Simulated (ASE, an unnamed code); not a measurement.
# A ladder of settings on SiC(10-10)/MgS(100) interface (76 atoms)

One fixed geometry of SiC(10-10)/MgS(100) interface (76 atoms) is solved on a ladder of settings. A setting counts as converged where the r.m.s. difference of forces stays under 1 % of the r.m.s. force.

Main program and level: unnamed code; Kohn-Sham DFT, PBE, PAW (set soft_2), plane waves.

## (1) The starting structure

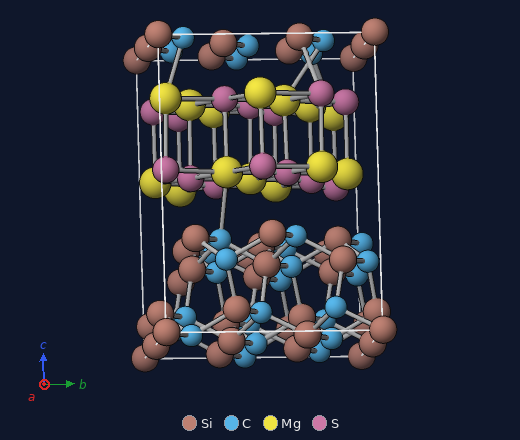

Start, viewed from the side, with the c axis up; silicon pink, carbon blue, magnesium yellow, sulfur pink. Bonds to atoms that aren't drawn are left out. Some periodic images of atoms are drawn too.

The cell holds 76 atoms: 24 Si, 24 C, 14 Mg and 14 S. Its edges and angles: a = 11.823 Å, b = 7.958 Å, c = 10.748 Å, α = 90.0°, β = 90.0°, γ = 98.0°. It derives from SiC and MgS. Wurtzite SiC(10-10), 2 repeat layers, 6 surface cells, strained -0.00 and +0.00 %; rock-salt MgS(100), 2 layers, 7 cells, +1.68 and -3.21 %; outer planes 2.43 Å apart and 2.15 Å at the second interface of the periodic stack; not relaxed, displaced by a Gaussian of 0.02 Å. Regions: SiC, 48 atoms (24 Si and 24 C); MgS, 28 atoms (14 Mg and 14 S).

Limits known from the start: The host structure and its lattice constant were typed by rule, without a check against the phase diagram.

## (2) Plane-wave single point

The first run fixes the reference, at a cutoff of 420 eV.

File input.yaml:

```yaml
crystal:
  lattice:
    - [11.8227, 0.0, 0.0]
    - [-1.10952, 7.88027, 0.0]
    - [0.0, 0.0, 10.74772]
  atoms:
    - { symbol: Si, position: [0.66589, 0.33604, 0.99843] }
    - { symbol: C, position: [0.7937, 0.46316, 0.08219] }
    - { symbol: Si, position: [0.9169, 0.33836, 0.08399] }
    - { symbol: C, position: [0.87493, 0.13036, 4.0e-05] }
    - { symbol: Si, position: [0.75322, 0.49907, 0.24663] }
    - { symbol: C, position: [0.70844, 0.29309, 0.33509] }
    - { symbol: Si, position: [0.83559, 0.1648, 0.33062] }
    - { symbol: C, position: [0.95773, 0.29252, 0.24775] }
    - { symbol: Si, position: [0.16502, 0.33146, 0.9981] }
    - { symbol: C, position: [0.29277, 0.45962, 0.08494] }
    - { symbol: Si, position: [0.41843, 0.3378, 0.07899] }
    - { symbol: C, position: [0.37568, 0.12489, 0.99625] }
    - { symbol: Si, position: [0.25142, 0.50328, 0.24918] }
    - { symbol: C, position: [0.20933, 0.29365, 0.33007] }
    - { symbol: Si, position: [0.33602, 0.17126, 0.32973] }
    - { symbol: C, position: [0.4602, 0.2968, 0.24687] }
    - { symbol: Si, position: [0.50335, 0.00407, 0.99962] }
    - { symbol: C, position: [0.62935, 0.13007, 0.08277] }
    - { symbol: Si, position: [0.75258, 0.00149, 0.08413] }
    - { symbol: C, position: [0.70965, 0.79391, 0.99921] }
    - { symbol: Si, position: [0.58621, 0.17144, 0.24612] }
    - { symbol: C, position: [0.5427, 0.96309, 0.33089] }
    - { symbol: Si, position: [0.66816, 0.83917, 0.33377] }
    - { symbol: C, position: [0.79179, 0.96245, 0.24986] }
    - { symbol: Si, position: [0.99967, 0.00297, 0.00174] }
    - { symbol: C, position: [0.12833, 0.12561, 0.08285] }
    - { symbol: Si, position: [0.25289, 0.00489, 0.08513] }
    - { symbol: C, position: [0.2075, 0.78804, 0.99966] }
    - { symbol: Si, position: [0.0826, 0.16906, 0.24701] }
    - { symbol: C, position: [0.04533, 0.95647, 0.33121] }
    - { symbol: Si, position: [0.16992, 0.83974, 0.33261] }
    - { symbol: C, position: [0.29353, 0.96144, 0.2473] }
    - { symbol: Si, position: [0.33594, 0.67225, 0.99978] }
    - { symbol: C, position: [0.46226, 0.79064, 0.08313] }
    - { symbol: Si, position: [0.58585, 0.67243, 0.08237] }
    - { symbol: C, position: [0.54256, 0.46161, 0.99908] }
    - { symbol: Si, position: [0.41666, 0.83531, 0.24734] }
    - { symbol: C, position: [0.37768, 0.62701, 0.33048] }
    - { symbol: Si, position: [0.50231, 0.50128, 0.3303] }
    - { symbol: C, position: [0.62744, 0.62628, 0.24978] }
    - { symbol: Si, position: [0.83391, 0.67076, 0.00244] }
    - { symbol: C, position: [0.95978, 0.79223, 0.08227] }
    - { symbol: Si, position: [0.08465, 0.6653, 0.08731] }
    - { symbol: C, position: [0.04356, 0.45922, 0.99867] }
    - { symbol: Si, position: [0.91716, 0.83523, 0.24527] }
    - { symbol: C, position: [0.87665, 0.62522, 0.3307] }
    - { symbol: Si, position: [0.00185, 0.5038, 0.32959] }
    - { symbol: C, position: [0.12753, 0.62475, 0.24637] }
    - { symbol: Mg, position: [0.49367, 0.46175, 0.55664] }
    - { symbol: S, position: [0.42179, 0.75042, 0.55606] }
    - { symbol: Mg, position: [0.4248, 0.75192, 0.80309] }
    - { symbol: S, position: [0.20931, 0.61117, 0.80263] }
    - { symbol: Mg, position: [0.20608, 0.60626, 0.55561] }
    - { symbol: S, position: [0.13648, 0.89124, 0.55499] }
    - { symbol: Mg, position: [0.13565, 0.88917, 0.79911] }
    - { symbol: S, position: [0.92296, 0.75357, 0.80382] }
    - { symbol: Mg, position: [0.92204, 0.74879, 0.55774] }
    - { symbol: S, position: [0.85136, 0.03514, 0.55933] }
    - { symbol: Mg, position: [0.85139, 0.04312, 0.79899] }
    - { symbol: S, position: [0.6366, 0.89575, 0.79861] }
    - { symbol: Mg, position: [0.63805, 0.89496, 0.55695] }
    - { symbol: S, position: [0.56481, 0.17809, 0.55388] }
    - { symbol: Mg, position: [0.56357, 0.18249, 0.80102] }
    - { symbol: S, position: [0.35117, 0.03664, 0.79717] }
    - { symbol: Mg, position: [0.34647, 0.03724, 0.56007] }
    - { symbol: S, position: [0.27654, 0.32342, 0.55349] }
    - { symbol: Mg, position: [0.28051, 0.32134, 0.80021] }
    - { symbol: S, position: [0.06538, 0.18049, 0.79865] }
    - { symbol: Mg, position: [0.06456, 0.17988, 0.55561] }
    - { symbol: S, position: [0.99297, 0.46908, 0.55609] }
    - { symbol: Mg, position: [0.9944, 0.4661, 0.80178] }
    - { symbol: S, position: [0.77828, 0.32284, 0.80124] }
    - { symbol: Mg, position: [0.77733, 0.32466, 0.55566] }
    - { symbol: S, position: [0.7121, 0.61033, 0.55793] }
    - { symbol: Mg, position: [0.70791, 0.60524, 0.80007] }
    - { symbol: S, position: [0.49145, 0.46972, 0.80153] }
kpoints:
  mp_grid: { grid: [1, 2, 1] }
hamiltonian:
  xc: pbe
scf:
  occupations: { method: fermi_dirac, width: 0.05 }
output:
  forces: true
  stress: true
  populations: true
  dos:
    method: { smearing: { sigma: 0.1 } }
    de: 0.1
    projected:
      site_lists:
        C: [C]
        Mg: [Mg]
        S: [S]
        Si: [Si]
        SiC: [0, 1, 2, 3, 4, 5, 6, 7, 8, 9, 10, 11, 12, 13, 14, 15, 16, 17, 18, 19, 20, 21, 22, 23, 24, 25, 26, 27, 28, 29, 30, 31, 32, 33, 34, 35, 36, 37, 38, 39, 40, 41, 42, 43, 44, 45, 46, 47]
        MgS: [48, 49, 50, 51, 52, 53, 54, 55, 56, 57, 58, 59, 60, 61, 62, 63, 64, 65, 66, 67, 68, 69, 70, 71, 72, 73, 74, 75]
  eigenvalues: true
  write_density: true
  write_potential: true
  volumetric_format: npy
```

The run is started by

```console
dft run input.yaml --threads 8 --pin off --max-ram 15872MiB --backend cpu --events-out ev --progress --plain --runs-dir out
```

Numbers of over 12 decimals in the logs are rounded to 6 here.

What it wrote:

```text
Engine: dft, x86_64-unknown-linux-gnu
Pseudopotentials: kind: paw
Pseudopotential: Si, paw, valence charge 4, recommended cutoff 420 eV (normal), Si.paw
Pseudopotential: C, paw, valence charge 4, recommended cutoff 420 eV (normal), C.paw
Pseudopotential: Mg, paw, valence charge 10, recommended cutoff 420 eV (normal), Mg.paw
Pseudopotential: S, paw, valence charge 6, recommended cutoff 420 eV (normal), S.paw
[... 5 lines on functional and potentials left out ...]
Crystal: 76 atoms, lattice volume = 1001.323 Å³
Basis set: ecut = 420 eV, 19535 PW (Γ), exchange–correlation on 160×108×144 points (8 copies of the dense FFT grid, shifted against one another)
Bands: 284, of which v1, the nominal top of the filled ones, is band 208 counted from 1 (207 counted from 0)
Symmetry: 1 space group operations
Space group: P1 (ITA 1), of the structure as read, at distance tolerance 1.0e-4 Å
k-points: 2
[... 9 lines on functional and potentials left out ...]
Initial density: superposition of atomic densities (neutral atoms: chi_scale 0, normalization atom), corrected by the library's trained network
Initial wavefunctions: pseudopotential atomic-orbital guess
Functional: x = pbe(κ = 0.804, μ = 0.219515), c = pbe(β = 0.066725)
SCF iter   1: F=—  HF=-60851.480834 eV  |F-HF|=—  |Δ(HF+E_count)|=         —  Δρ=6.35e-3  dr2=1.36e0  ethr=1.77e-3  ⟨swp⟩=6.5  Hψ=2554  notcnv=0  defer=82
preconditioner: auto → Kerker (q_TF=auto, 2.357 Å⁻¹)  [metal: Δε(μ)=0.031 eV  Ē_g=10.399 eV  σ=0.050 eV  W_gap=0.16  n_scr=204 (ndim 8)  ℏωp=20.5 eV  f_vac=0.000  D(μ)=19.02/eV (n_scr^D=112)]
SCF iter   2: F=—  HF=-60851.384788 eV  |F-HF|=—  |Δ(HF+E_count)|=   9.60e-2  Δρ=3.20e-3  dr2=4.78e-1  ethr=3.27e-4  ⟨swp⟩=1.0  Hψ=654  notcnv=0  defer=113
SCF iter   3: F=—  HF=-60851.341433 eV  |F-HF|=—  |Δ(HF+E_count)|=   4.34e-2  Δρ=8.84e-4  dr2=6.69e-2  ethr=1.15e-4  ⟨swp⟩=1.5  Hψ=445  notcnv=0  defer=115
SCF iter   4: F=—  HF=-60851.334533 eV  |F-HF|=—  |Δ(HF+E_count)|=   6.90e-3  Δρ=3.81e-4  dr2=1.12e-2  ethr=1.61e-5  ⟨swp⟩=3.0  Hψ=867  notcnv=0  defer=115
SCF iter   5: F=—  HF=-60851.333107 eV  |F-HF|=—  |Δ(HF+E_count)|=   1.43e-3  Δρ=1.66e-4  dr2=2.05e-3  ethr=2.69e-6  ⟨swp⟩=2.0  Hψ=862  notcnv=0  defer=115
SCF iter   6: F=—  HF=-60851.332825 eV  |F-HF|=—  |Δ(HF+E_count)|=   2.81e-4  Δρ=6.02e-5  dr2=2.12e-4  ethr=4.93e-7  ⟨swp⟩=2.5  Hψ=575  notcnv=0  defer=115
SCF iter   7: F=—  HF=-60851.332829 eV  |F-HF|=—  |Δ(HF+E_count)|=   3.30e-6  Δρ=2.22e-5  dr2=3.05e-5  ethr=5.10e-8  ⟨swp⟩=2.0  Hψ=534  notcnv=0  defer=115
SCF iter   8: F=—  HF=-60851.334450 eV  |F-HF|=—  |Δ(HF+E_count)|=   1.62e-3  Δρ=9.92e-6  dr2=5.39e-6  ethr=7.33e-9  ⟨swp⟩=2.0  Hψ=986  notcnv=0  defer=124
SCF iter   9: F=—  HF=-60851.334449 eV  |F-HF|=—  |Δ(HF+E_count)|=   5.81e-7  Δρ=3.89e-6  dr2=9.19e-7  ethr=1.30e-9  ⟨swp⟩=2.0  Hψ=862  notcnv=0  defer=124
SCF iter  10: F=—  HF=-60851.334449 eV  |F-HF|=—  |Δ(HF+E_count)|=   1.07e-7  Δρ=1.69e-6  dr2=1.66e-7  ethr=2.21e-10  ⟨swp⟩=2.0  Hψ=862  notcnv=0  defer=124
SCF iter  11: F=-60851.334449 eV  HF=-60851.334449 eV  |F-HF|=3.13e-8  |Δ(HF+E_count)|=   1.69e-8  Δρ=6.90e-7  dr2=3.50e-8  ethr=2.40e-11  ⟨swp⟩=16.0  Hψ=4296  notcnv=0
SCF 1 converged in 11 iterations: F = -60851.334449 eV  dr2 = 3.50e-8
  greatest PAW one-centre occupation: 1.000 electrons in one spin orbital (limit 2), on the Mg atom at site 50 (counted from 0), in its partial waves of l = 0
SCF converged after 11 iterations
Free energy (F): -60851.334449 eV
Harris-Foulkes:  -60851.334449 eV  (|F-HF|=3.13e-8)
Internal energy: -60851.162573 eV  (E = F + TS)
E sigma→0 (E₀):  -60851.248511 eV
Entropy (-TS):   -0.171876 eV (-2.262 meV/atom)
Fermi energy:    9.040647 eV
--- Per-component energies (eV) ---
  E_band       = -3919.622502
  E_kinetic    = 5790.314932
  E_local      = -26962.893112  (includes V_loc(G=0)·N_el)
  E_nonlocal   = 2982.176060
  E_hartree    = 9659.564065
  E_xc         = -4297.771888
  E_vxc        = -4373.263517  (∫ρ·V_xc dr)
  E_paw        = -27181.167731  (= ΣΔE_a)
  E_vpaw       = -675.092214  (= ΣTr[D̂ρ^β])
  E_aug_tail   = 0.000292  (compensation charges beyond the density's cutoff)
  E_ewald      = -20841.385190
  E_smearing   = -0.171876  (= −TS)
  E_closure    = 0.000000  (closes the sum)
  Σ components = -60851.334449   (vs F -60851.334449, Δ=0.00e0)
--- Forces (eV/Å), atoms counted from 1 ---
  atom   1  Si     1.33084721     0.42983161     1.99434747
  atom   2  C     -0.71246955    -0.62598308    -1.56264409
  atom   3  Si     0.92726063    -0.48162992    -2.00121735
  atom   4  C      0.57939254    -1.72322313     0.97004235
  atom   5  Si     0.04080110     0.27197102     2.73301403
  atom   6  C      1.83896505    -0.29721190    -1.25523271
  atom   7  Si    -1.88510572     0.89724628    -1.39212243
  atom   8  C      0.70964885    -0.03507872     1.80937157
  atom   9  Si    -0.94353856     0.97030937     1.91991226
  atom  10  C      0.66175895     0.19092637    -1.59368550
  atom  11  Si    -0.75448802    -0.52646875    -0.02041744
  atom  12  C      1.02712558     0.36535117     1.15249878
  atom  13  Si     0.61387782    -0.56338923     1.54616600
  atom  14  C     -0.09695604    -0.36816777    -1.60378559
[...]
atom  75  Mg    -0.78335455     0.61481400    -1.36119024
  atom  76  S      0.00320273    -0.40216236     0.97245640
  max |Σ_I F_I| component: 9.87e-5 eV/Å
--- Stress (GPa, compression-positive) ---
        0.975019       0.002569       0.145057
        0.002568       3.892529      -0.176501
        0.145057      -0.176501       5.362125
  P = ⅓ Tr σ = 3.4099 GPa (34.099 kbar)
--- Band table (eV) ---
  k-point 0: bands = ["-67.6880", "-67.5471", "-67.5315", "-67.3858", [... 268 levels ...], "14.9104", "14.9402", "14.9804", "15.1056", "15.1154", "15.1392", "15.1790", "15.2463", "15.2861", "15.3346", "15.3708", "15.4100"]
  k-point 1: bands = ["-67.6880", "-67.5471", "-67.5315", "-67.3858", [... 268 levels ...], "14.9113", "14.9662", "14.9937", "15.0672", "15.1574", "15.1779", "15.2250", "15.2611", "15.2922", "15.3214", "15.3702", "15.4332"]
--- Löwdin populations: 76 sites ---
  site symbol       q [e]
     0     Si      3.2529
     1      C      4.9642
     2     Si      2.9499
[...]
75      S      6.8030
  spilling = 0.011463 (of n_electrons = 416.000000)
```

Run time: 4.9 s. Hardware: 8 threads of AMD EPYC 9R45, shared host; peak memory 3 GiB; 35 s of CPU time.

Numbers from this run:

| Item | Value |
| --- | --- |
| free energy | -60851.3344 eV |
| free energy per atom | -800.6755 eV/atom |
| SCF cycles | 11 |
| pressure | 3.41 GPa |
| r.m.s. force component | 1.045 eV/Å |
| longest force | 3.085 eV/Å |
| Fermi energy | 9.041 eV |
| levels partly filled by over 2 per cent | 6 |
| spilling of the projection | 0.01146 |

The r.m.s. force component of 1.0 eV/Å and the pressure of 3.4 GPa set the scale for the differences below.

## (3) Cutoff 500 eV

A higher cutoff tests whether the basis of the reference is converged. It goes from 420 to 500 eV.

Edit input.yaml of step 2 so:

```diff
@@ -18,3 +18,3 @@
   dos:
-    method: { smearing: { sigma: 0.1 } }
+    method: { smearing: { sigma: 0.15 } }
     de: 0.1
@@ -29,4 +29,3 @@
   eigenvalues: true
-  write_density: true
-  write_potential: true
-  volumetric_format: npy
+basis:
+  ecutwfc: "500 eV"
```

What it wrote:

```text
[...]
Crystal: 76 atoms, lattice volume = 1001.323 Å³
Basis set: ecut = 500 eV, 25493 PW (Γ), exchange–correlation on 180×120×160 points (8 copies of the dense FFT grid, shifted against one another)
Bands: 284, of which v1, the nominal top of the filled ones, is band 208 counted from 1 (207 counted from 0)
Symmetry: 1 space group operations
[...]
k-points: 2
[...]
SCF iter   1: F=—  HF=-60851.556140 eV  |F-HF|=—  |Δ(HF+E_count)|=         —  Δρ=6.35e-3  dr2=1.36e0  ethr=1.77e-3  ⟨swp⟩=6.5  Hψ=2554  notcnv=0  defer=82
[...]
SCF iter  10: F=—  HF=-60851.408230 eV  |F-HF|=—  |Δ(HF+E_count)|=   9.74e-8  Δρ=1.62e-6  dr2=1.50e-7  ethr=2.06e-10  ⟨swp⟩=2.0  Hψ=862  notcnv=0  defer=124
SCF iter  11: F=-60851.408230 eV  HF=-60851.408230 eV  |F-HF|=2.50e-8  |Δ(HF+E_count)|=   1.60e-8  Δρ=6.21e-7  dr2=2.87e-8  ethr=2.40e-11  ⟨swp⟩=12.0  Hψ=2805  notcnv=0
SCF 1 converged in 11 iterations: F = -60851.408230 eV  dr2 = 2.87e-8
[...]
SCF converged after 11 iterations
Free energy (F): -60851.408230 eV
[...]
Internal energy: -60851.236339 eV  (E = F + TS)
E sigma→0 (E₀):  -60851.322284 eV
Entropy (-TS):   -0.171891 eV (-2.262 meV/atom)
Fermi energy:    9.040549 eV
[...]
Σ components = -60851.408230   (vs F -60851.408230, Δ=0.00e0)
--- Forces (eV/Å), atoms counted from 1 ---
  atom   1  Si     1.33106508     0.42992132     1.99422547
  atom   2  C     -0.71286568    -0.62617494    -1.56231843
  atom   3  Si     0.92741058    -0.48164932    -2.00143658
  atom   4  C      0.57963426    -1.72331297     0.97051824
[...]
atom  76  S      0.00316246    -0.40216915     0.97229792
  max |Σ_I F_I| component: 6.04e-5 eV/Å
--- Stress (GPa, compression-positive) ---
        0.973392       0.002403       0.145062
        0.002402       3.888919      -0.176676
        0.145061      -0.176676       5.359849
  P = ⅓ Tr σ = 3.4074 GPa (34.074 kbar)
--- Band table (eV) ---
[...]
--- Löwdin populations: 76 sites ---
  site symbol       q [e]
     0     Si      3.2531
     1      C      4.9638
     2     Si      2.9503
[...]
75      S      6.8030
  spilling = 0.011469 (of n_electrons = 416.000000)
```

Elapsed: 5.7 s, on 8 threads; peak memory 3.8 GiB.

Forces differ from the reference by 0.21 meV/Å r.m.s., 0.021 % of their size, well within a tolerance of 1 %; the energy by -0.97 meV/atom.

## (4) Support functions low

The cell is solved in localised support functions. The level low gives here a grid of 54×36×48 points and a radius of 3.60 Å.

This step: Kohn-Sham DFT, PBE, PAW (set soft_2), localised support functions (low) (unnamed code).

input.yaml, the sections that differ from step 3:

```yaml
scf:
  occupations: { method: fermi_dirac, width: 0.05 }
  eigensolver: { kind: { support_functions: { accuracy: low } } }
  max_iter: 150
output:
  forces: true
  stress: true
# crystal, kpoints, hamiltonian: as in step 3
# basis: removed
```

What it wrote:

```text
Warning: scf.eigensolver.kind.support_functions: disabling space-group detection — the functions' gradient is summed over unrotated k-points, so no spatial operation reduces the k-mesh or symmetrises the density; time reversal is kept, so that k and −k are solved as one point where they differ and the mesh holds both, and exact exchange and, on two spinor components, a DFT+U term hold to it where the run has them: [...]
settings of this run that can trade accuracy for cost: scf.eigensolver.kind.support_functions; scf.eigensolver.kind.support_functions.accuracy: low [...]
[...]
Crystal: 76 atoms, lattice volume = 1001.323 Å³
Basis set: ecut = 420 eV, 19535 PW (Γ), exchange–correlation on 160×108×144 points (8 copies of the dense FFT grid, shifted against one another)
Bands: 250, of which v1, the nominal top of the filled ones, is band 208 counted from 1 (207 counted from 0)
Symmetry: 1 space group operations
k-points: 2
[...]
Eigensolver: Support functions (low, 54×36×48 points, laid for a spacing of at most 0.228497 Å, radius 3.599033 Å, up to 3.606551 Å in less dense regions, 3 species' potentials softened for the grid, 4 wholly corrected for its errors in the mean over positions, 4 with the egg-box correction, energy correction by stochastic trace)
[...]
SCF iter   1: F=—  HF=-60857.226180 eV  |F-HF|=—  |Δ(HF+E_count)|=         —  Δρ=9.87e-2  dr2=1.34e2  ethr=1.00e-1
[...]
SCF iter  12: F=—  HF=-60851.404885 eV  |F-HF|=—  |Δ(HF+E_count)|=   1.69e-3  Δρ=3.66e-5  dr2=4.17e-5  ethr=4.62e-8  κ⁻¹=5.5e-5(r=7)
SCF iter  13: F=-60851.406294 eV  HF=-60851.406304 eV  |F-HF|=9.12e-6  |Δ(HF+E_count)|=   1.42e-3  Δρ=2.05e-5  dr2=1.31e-5  ethr=1.00e-8
SCF 1 converged in 13 iterations: F = -60851.431408 eV  dr2 = 1.31e-5
[...]
SCF converged after 13 iterations
Stability not checked: this state was not tested for a lower state beside it, because the mixer in use, unlike msr1, does not test its closes by its own steps (another_mixer; see scf.mixing.algorithm and scf.lower_state_search)
Free energy (F): -60851.431408 eV
[...]
Internal energy: -60851.259788 eV  (E = F + TS)
E sigma→0 (E₀):  -60851.345598 eV
Entropy (-TS):   -0.171620 eV (-2.258 meV/atom)
Fermi energy:    9.040614 eV
[...]
Σ components = -60851.431408   (vs F -60851.431408, Δ=0.00e0)
--- Forces (eV/Å), atoms counted from 1 ---
  atom   1  Si     1.33057674     0.42984140     1.99492806
  atom   2  C     -0.71349410    -0.62668360    -1.56284925
  atom   3  Si     0.92739130    -0.48134728    -2.00220269
  atom   4  C      0.58007255    -1.72409690     0.97070925
[...]
atom  76  S      0.00337301    -0.40228799     0.97331041
  max |Σ_I F_I| component: 5.77e-3 eV/Å
--- Stress (GPa, compression-positive) ---
        0.974088       0.002163       0.144655
        0.002160       3.894208      -0.177856
        0.144653      -0.177857       5.363037
  P = ⅓ Tr σ = 3.4104 GPa (34.104 kbar)
--- Band table (eV) ---
[...]
guard bands above this table: 35 of the run's 250 bands (output.publish_guard_bands: true publishes all)
[...]
```

It took 19 s on 8 threads; peak memory 1.7 GiB.

The program notes that the band table was not solved further than the SCF left it and it switched symmetry off.

Keys that differ from the reference: support_functions.accuracy = "low" and scf.max_iter = 150.

Forces differ from the reference by 0.61 meV/Å r.m.s., 0.058 % of their size, well within a tolerance of 1 %; the energy by -1.3 meV/atom. It took 19 s and 13 cycles; the reference's time can't be set against it, since the two runs asked for unlike analyses.

(Part 1 of 4 ends here.)

[Logs are printed without paths, hosts, clocks, repeated set-up lines and the standing remarks that a program may print on its own settings, such as how far it seeks lower states.]

[Hosts, paths, dates, database ids (printed as entryN), source tags and the programs' standing remarks are cut or masked in the printed files.]
